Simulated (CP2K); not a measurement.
# NEXAFS of allyl alcohol from linear-response TDDFT, part 2 of 2

Wanted: line positions and strengths at the O K edge of allyl alcohol.

CP2K 2026.2; core excitations of allyl alcohol by linear-response TDDFT with core-valence separation.

So far. Step 4 (GW2X correction, O K edge): Against PBEh(45%) in aug-cc-pVDZ, the leading line moves by +5.34 eV, to 535.43 eV. Step 5 (Another functional, O K edge): Against PBEh(45%) in aug-cc-pVDZ, the leading line moves by -8.72 eV, to 521.37 eV; the strength of O4's goes from 0.0139 to 0.0068. The next line of O4 over the strength cut lies 0.61 eV higher, against 0.79.

**6. GW2X on another functional, O K edge**

Level of this step: core excitations by linear-response TDDFT with core-valence separation, all-electron GAPW, PBE0, GW2X correction of the core level (CP2K).

Changed: functional from PBEh(45%) to PBE0 and GW2X switched on. The orbitals of the earlier run with this functional and basis are copied in, so most of the SCF is skipped.

run.inp reads:

```
&GLOBAL
  PROJECT mol
  RUN_TYPE ENERGY
  PRINT_LEVEL LOW
  PREFERRED_DIAG_LIBRARY SCALAPACK
&END GLOBAL
&FORCE_EVAL
  &DFT
    BASIS_SET_FILE_NAME EMSL_BASIS_SETS
    POTENTIAL_FILE_NAME POTENTIAL
    AUTO_BASIS RI_XAS MEDIUM
    CHARGE 0
    &MGRID
      CUTOFF 300
      REL_CUTOFF 50
      NGRIDS 5
    &END MGRID
    &QS
      METHOD GAPW
    &END QS
    &POISSON
      PERIODIC NONE
      PSOLVER WAVELET
    &END POISSON
    &SCF
      SCF_GUESS RESTART
      EPS_SCF 1.0E-07
      MAX_SCF 60
    &END SCF
    &XC
      &XC_FUNCTIONAL
        &HYB_GGA_XC_PBEH
        &END HYB_GGA_XC_PBEH
      &END XC_FUNCTIONAL
      &HF
        FRACTION 0.25
        &MEMORY
          MAX_MEMORY 3600
        &END MEMORY
      &END HF
    &END XC
    &XAS_TDP
      &DONOR_STATES
        DEFINE_EXCITED BY_INDEX
        ATOM_LIST 4
        STATE_TYPES 1s
        N_SEARCH 4
        LOCALIZE
      &END DONOR_STATES
      TAMM_DANCOFF T
      N_EXCITED 30
      GRID O 150 200
      &KERNEL
        RI_REGION 3
        &XC_FUNCTIONAL
          &HYB_GGA_XC_PBEH
          &END HYB_GGA_XC_PBEH
        &END XC_FUNCTIONAL
        &EXACT_EXCHANGE
          FRACTION 0.25
        &END EXACT_EXCHANGE
      &END KERNEL
      &GW2X
      &END GW2X
    &END XAS_TDP
    &LOCALIZE
    &END LOCALIZE
  &END DFT
  &SUBSYS
    &CELL
      ABC 13 13 13
      PERIODIC NONE
    &END CELL
    &TOPOLOGY
      &CENTER_COORDINATES
      &END CENTER_COORDINATES
    &END TOPOLOGY
    &COORD
      C     1.543789   -0.082482    0.239265
      C     0.302740   -0.572552    0.141863
      C    -0.820619    0.125298   -0.562758
      O    -1.936528    0.378178    0.321466
      H     1.814635    0.870713   -0.220467
      H     2.332701   -0.617368    0.768285
      H     0.048254   -1.525811    0.614056
      H    -1.237042   -0.506482   -1.360943
      H    -0.462666    1.062099   -1.025605
      H    -1.585263    0.868407    1.084839
    &END COORD
    &KIND C
      BASIS_SET aug-cc-pVDZ
      POTENTIAL ALL
    &END KIND
    &KIND O
      BASIS_SET aug-cc-pVDZ
      POTENTIAL ALL
    &END KIND
    &KIND H
      BASIS_SET aug-cc-pVDZ
      POTENTIAL ALL
    &END KIND
  &END SUBSYS
&END FORCE_EVAL
```

Command:

```console
> OMP_NUM_THREADS=2 cp2k.psmp -i run.inp -o run.out
```

Numbers of over 12 decimals in the logs are rounded to 6 here.

What it wrote:

```text
 [... SCF ...]
 Total energy:                                              -192.917490
 [...]
  # Start of calculations for donor state of type 1s for atom   4 of kind O
    The following localized MO(s) have been associated with the donor state(s)
    based on the overlap with the components of a minimal STO basis:
                                             Spin   MO index     overlap(sum)
                                                1          1          0.99696
[...]
4                        0.000044
      Final GW2X shift for this donor MO (eV):  15.116371
    Calculations done:
    First singlet XAS excitation energy (eV):                536.481005
    Ionization potentials for XPS (GW2X):                    538.391629
  !===========================================================================!
  !     End of TDDFPT driven X-rays absorption spectroscopy calculations      !
  !===========================================================================!
 ENERGY| Total FORCE_EVAL ( QS ) energy [hartree]           -191.933542
```

Wall time 15 s (2 threads of Arm Neoverse V2, shared host); peak memory 1.4 GiB; 25 s of CPU time.

The closing ENERGY line (-191.934 Ha) differs from the SCF total energy (-192.917 Ha); it is printed after the GW2X step and isn't used here.

Against PBEh(45%) in aug-cc-pVDZ, the leading line moves by +6.39 eV, to 536.48 eV. The next line of O4 over the strength cut lies 0.62 eV higher, against 0.79.

| atom | GW2X shift (eV) | core ionisation energy (eV) | leading line (eV) | term value (eV) |
| --- | --- | --- | --- | --- |
| O4 | 15.12 | 538.39 | 536.48 | 1.91 |

**7. Another basis, O K edge**

Changed: basis from aug-cc-pVDZ to pc-1.

run.inp reads:

```
&GLOBAL
  PROJECT mol
  RUN_TYPE ENERGY
  PRINT_LEVEL LOW
  PREFERRED_DIAG_LIBRARY SCALAPACK
&END GLOBAL
&FORCE_EVAL
  &DFT
    BASIS_SET_FILE_NAME EMSL_BASIS_SETS
    POTENTIAL_FILE_NAME POTENTIAL
    AUTO_BASIS RI_XAS MEDIUM
    CHARGE 0
    &MGRID
      CUTOFF 300
      REL_CUTOFF 50
      NGRIDS 5
    &END MGRID
    &QS
      METHOD GAPW
    &END QS
    &POISSON
      PERIODIC NONE
      PSOLVER WAVELET
    &END POISSON
    &SCF
      SCF_GUESS ATOMIC
      EPS_SCF 1.0E-07
      MAX_SCF 60
    &END SCF
    &XC
      &XC_FUNCTIONAL
        &HYB_GGA_XC_PBEH
          _BETA 0.45
        &END HYB_GGA_XC_PBEH
      &END XC_FUNCTIONAL
      &HF
        FRACTION 0.45
        &MEMORY
          MAX_MEMORY 3600
        &END MEMORY
      &END HF
    &END XC
    &XAS_TDP
      &DONOR_STATES
        DEFINE_EXCITED BY_INDEX
        ATOM_LIST 4
        STATE_TYPES 1s
        N_SEARCH 4
        LOCALIZE
      &END DONOR_STATES
      TAMM_DANCOFF T
      N_EXCITED 30
      GRID O 150 200
      &KERNEL
        RI_REGION 3
        &XC_FUNCTIONAL
          &HYB_GGA_XC_PBEH
            _BETA 0.45
          &END HYB_GGA_XC_PBEH
        &END XC_FUNCTIONAL
        &EXACT_EXCHANGE
          FRACTION 0.45
        &END EXACT_EXCHANGE
      &END KERNEL
    &END XAS_TDP
    &LOCALIZE
    &END LOCALIZE
  &END DFT
  &SUBSYS
    &CELL
      ABC 13 13 13
      PERIODIC NONE
    &END CELL
    &TOPOLOGY
      &CENTER_COORDINATES
      &END CENTER_COORDINATES
    &END TOPOLOGY
    &COORD
      C     1.543789   -0.082482    0.239265
      C     0.302740   -0.572552    0.141863
      C    -0.820619    0.125298   -0.562758
      O    -1.936528    0.378178    0.321466
      H     1.814635    0.870713   -0.220467
      H     2.332701   -0.617368    0.768285
      H     0.048254   -1.525811    0.614056
      H    -1.237042   -0.506482   -1.360943
      H    -0.462666    1.062099   -1.025605
      H    -1.585263    0.868407    1.084839
    &END COORD
    &KIND C
      BASIS_SET pc-1
      POTENTIAL ALL
    &END KIND
    &KIND O
      BASIS_SET pc-1
      POTENTIAL ALL
    &END KIND
    &KIND H
      BASIS_SET pc-1
      POTENTIAL ALL
    &END KIND
  &END SUBSYS
&END FORCE_EVAL
```

What it wrote:

```text
 [... SCF ...]
 Total energy:                                              -192.864982
 [...]
  # Start of calculations for donor state of type 1s for atom   4 of kind O
    The following localized MO(s) have been associated with the donor state(s)
    based on the overlap with the components of a minimal STO basis:
                                             Spin   MO index     overlap(sum)
                                                1          1          0.99906
    The next best overlap for spin 1 is 0.00000 for MO with index    1
    Mulliken population analysis retricted to the associated MO(s) yields:
                                                  Spin  MO index     charge
                                                     1         1      1.000
    Calculations done:
    First singlet XAS excitation energy (eV):                529.442937
  !===========================================================================!
  !     End of TDDFPT driven X-rays absorption spectroscopy calculations      !
  !===========================================================================!
 ENERGY| Total FORCE_EVAL ( QS ) energy [hartree]           -192.864982
```

Elapsed: 28 s, on 2 threads; peak memory 1.2 GiB.

Against PBEh(45%) in aug-cc-pVDZ, the leading line moves by -0.65 eV, to 529.44 eV; the strength of O4's goes from 0.0139 to 0.0164. The next line of O4 over the strength cut lies 0.96 eV higher, against 0.79.

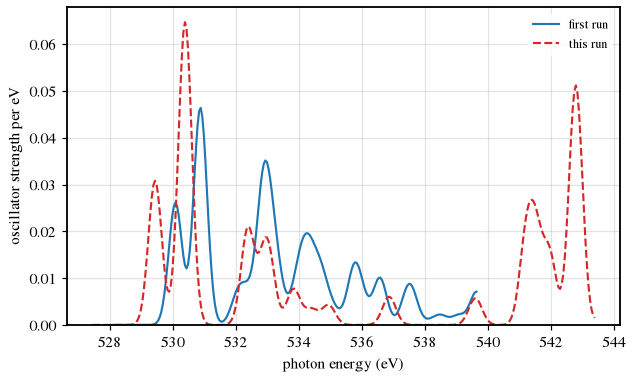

This run beside the first.

**8. Scalar relativity, O K edge**

Changed: relativity from none to ZORA.

run.inp reads:

```
&GLOBAL
  PROJECT mol
  RUN_TYPE ENERGY
  PRINT_LEVEL LOW
  PREFERRED_DIAG_LIBRARY SCALAPACK
&END GLOBAL
&FORCE_EVAL
  &DFT
    BASIS_SET_FILE_NAME EMSL_BASIS_SETS
    POTENTIAL_FILE_NAME POTENTIAL
    AUTO_BASIS RI_XAS MEDIUM
    CHARGE 0
    &MGRID
      CUTOFF 300
      REL_CUTOFF 50
      NGRIDS 5
    &END MGRID
    &QS
      METHOD GAPW
    &END QS
    &POISSON
      PERIODIC NONE
      PSOLVER WAVELET
    &END POISSON
    &SCF
      SCF_GUESS ATOMIC
      EPS_SCF 1.0E-07
      MAX_SCF 60
    &END SCF
    &RELATIVISTIC
      METHOD ZORA
      ZORA_TYPE MP
      TRANSFORMATION ATOM
    &END RELATIVISTIC
    &XC
      &XC_FUNCTIONAL
        &HYB_GGA_XC_PBEH
          _BETA 0.45
        &END HYB_GGA_XC_PBEH
      &END XC_FUNCTIONAL
      &HF
        FRACTION 0.45
        &MEMORY
          MAX_MEMORY 3600
        &END MEMORY
      &END HF
    &END XC
    &XAS_TDP
      &DONOR_STATES
        DEFINE_EXCITED BY_INDEX
        ATOM_LIST 4
        STATE_TYPES 1s
        N_SEARCH 4
        LOCALIZE
      &END DONOR_STATES
      TAMM_DANCOFF T
      N_EXCITED 30
      GRID O 150 200
      &KERNEL
        RI_REGION 3
        &XC_FUNCTIONAL
          &HYB_GGA_XC_PBEH
            _BETA 0.45
          &END HYB_GGA_XC_PBEH
        &END XC_FUNCTIONAL
        &EXACT_EXCHANGE
          FRACTION 0.45
        &END EXACT_EXCHANGE
      &END KERNEL
    &END XAS_TDP
    &LOCALIZE
    &END LOCALIZE
  &END DFT
  &SUBSYS
    &CELL
      ABC 13 13 13
      PERIODIC NONE
    &END CELL
    &TOPOLOGY
      &CENTER_COORDINATES
      &END CENTER_COORDINATES
    &END TOPOLOGY
    &COORD
      C     1.543789   -0.082482    0.239265
      C     0.302740   -0.572552    0.141863
      C    -0.820619    0.125298   -0.562758
      O    -1.936528    0.378178    0.321466
      H     1.814635    0.870713   -0.220467
      H     2.332701   -0.617368    0.768285
      H     0.048254   -1.525811    0.614056
      H    -1.237042   -0.506482   -1.360943
      H    -0.462666    1.062099   -1.025605
      H    -1.585263    0.868407    1.084839
    &END COORD
    &KIND C
      BASIS_SET aug-cc-pVDZ
      POTENTIAL ALL
    &END KIND
    &KIND O
      BASIS_SET aug-cc-pVDZ
      POTENTIAL ALL
    &END KIND
    &KIND H
      BASIS_SET aug-cc-pVDZ
      POTENTIAL ALL
    &END KIND
  &END SUBSYS
&END FORCE_EVAL
```

What it wrote:

```text
 [... SCF ...]
 Total energy:                                              -193.067890
 [...]
  # Start of calculations for donor state of type 1s for atom   4 of kind O
    The following localized MO(s) have been associated with the donor state(s)
    based on the overlap with the components of a minimal STO basis:
                                             Spin   MO index     overlap(sum)
                                                1          1          0.99598
    The next best overlap for spin 1 is 0.00000 for MO with index    1
    Mulliken population analysis retricted to the associated MO(s) yields:
                                                  Spin  MO index     charge
                                                     1         1      0.996
    Calculations done:
    First singlet XAS excitation energy (eV):                531.035625
  !===========================================================================!
  !     End of TDDFPT driven X-rays absorption spectroscopy calculations      !
  !===========================================================================!
 ENERGY| Total FORCE_EVAL ( QS ) energy [hartree]           -193.067890
```

Wall time 47 s (2 threads); peak memory 1.5 GiB.

Against PBEh(45%) in aug-cc-pVDZ, the leading line moves by +0.95 eV, to 531.04 eV.

**9. The O K edge level by level**

| level | exact exchange (%) | O4 (eV) |
| --- | --- | --- |
| PBE0 | 25 | 521.37 |
| PBEh(45%) | 45 | 530.09 |
| PBE0 + GW2X | 25 | 536.48 |
| PBEh(45%) + GW2X | 45 | 535.43 |

Leading lines.

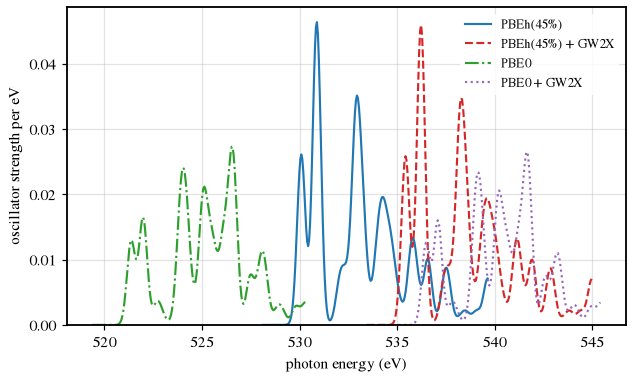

The spectrum at each level.

**10. What came out**

| Quantity | Value |
| --- | --- |
| O 1s ionisation energy, PBEh(45%) + GW2X | O4 538.47 eV |
| O K edge, leading lines, PBEh(45%) + GW2X | O4 535.43 eV |

In words: ZORA raises the O K line by 0.95 eV in this basis. At the O K edge the leading line of O4 moves from 521.4 eV (PBE0) to 530.1 eV (PBEh(45%)); with GW2X it lies at 536.5 eV (PBE0) and 535.4 eV (PBEh(45%)). Lines are vertical, at one geometry, with no vibrational structure. GW2X ionisation energies and lines can be off by 1 to 2 eV either way, and a good line position may hide errors that cancel. These values hold no scalar relativity, about 0.4 eV for O 1s. Rydberg lines, and the discretised continuum above threshold, depend on the basis and the box.

[Banner, clock and machine lines of the logs are left out without a mark of their own.]

[Logs are printed without paths, hosts, clocks, repeated set-up lines and the standing remarks that a program may print on its own settings, such as how far it seeks lower states.]

[Hosts, paths, dates, database ids (printed as entryN), source tags and the programs' standing remarks are cut or masked in the printed files.]
